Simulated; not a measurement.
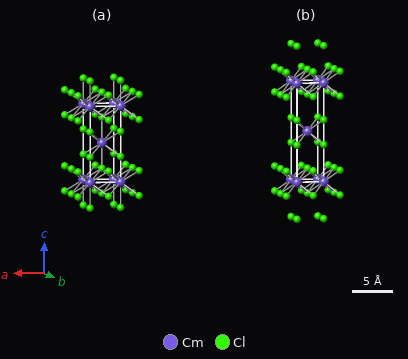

The structure of solid CmCl₂ (built on the MoSi2 type) (coarse preliminary run) before (left) and after (right) a relaxation, at one scale.

A ball-and-stick model of the conventional cell (2 times the calculation's cell), seen from a free direction. Lengths and directions refer to the drawn axes.

Theory: DFT PBEsol, scalar-relativistic, plane waves, PAW.

Input file:
```yaml
crystal:
  lattice:
    - [-1.9566694501, 1.9566694501, 4.7890314716]
    - [1.9566694501, -1.9566694501, 4.7890314716]
    - [1.9566694501, 1.9566694501, -4.7890314716]
  atoms:
    - { symbol: Cm, position: [0.0, 0.0, 0.0], spin: 7.16 }
    - { symbol: Cl, position: [0.3353, 0.3353, 0.0] }
    - { symbol: Cl, position: [0.6647, 0.6647, 0.0] }
basis:
  ecutwfc: 420
  ecutrho_ratio: 4
kpoints:
  mp_grid: { grid: [6, 6, 6] }
hamiltonian:
  xc: pbesol
scf:
  occupations: { method: gaussian, width: 0.05 }
  lower_state_search: "off"
output:
  forces: true
  stress: true
  eigenvalues: true
  populations: true
magnetization:
  spin_polarized: true
relax:
  f_tol: 0.04
  max_steps: 40
  cell: { stress_tol: 0.4, fix: [volume] }
checkpoint:
  read: start.run
  write: ck
  compress: false
  write_wavefunctions: false
  write_every: 100000
```

Launched with:
```bash
dft run input.yaml --threads 4 --pin off --max-ram 4096MiB --backend cpu --events-out ev --progress --plain --runs-dir out
```

### Summarise the run.

The energy falls by 217 meV per atom in 8 accepted moves (10 points after the start). The largest force component goes from 0.8 to 0.0094 eV/Å. Pressure: −7.63 GPa at the start and −0.10 GPa at the end. At 2 points the geometry stayed and the basis and grid were re-selected for the new cell (energy shift of 18.9 meV per atom at most each time). The largest moves relative to the cell, 0.49 Å, are those of Cl2 and Cl3. Cl3 goes along −c. Cm stays in place. The drawn cell changes at constant volume: a = b 3.913 → 3.433 Å (−12.3 %), c 9.578 → 12.449 Å (+30.0 %). Some distances before and after: Cm1–Cl2 3.212 → 4.662 Å, Cm1–Cl2 (another image) 3.185 → 2.887 Å. Bonds break: Cm1–Cl2 (3.21 → 4.66 Å), Cm1–Cl3 (3.21 → 4.66 Å). Among the angles between lasting bonds that change: Cm1–Cl2–Cm1 120.6° → 114.5°, Cm1–Cl2–Cm1 75.8° → 73.0°. The space group stays I4/mmm (No. 139). The run may lie on a higher electronic state than the lowest, so the end point isn't shown to be the ground-state structure. The run took of the order of 90 core-seconds on a shared host.
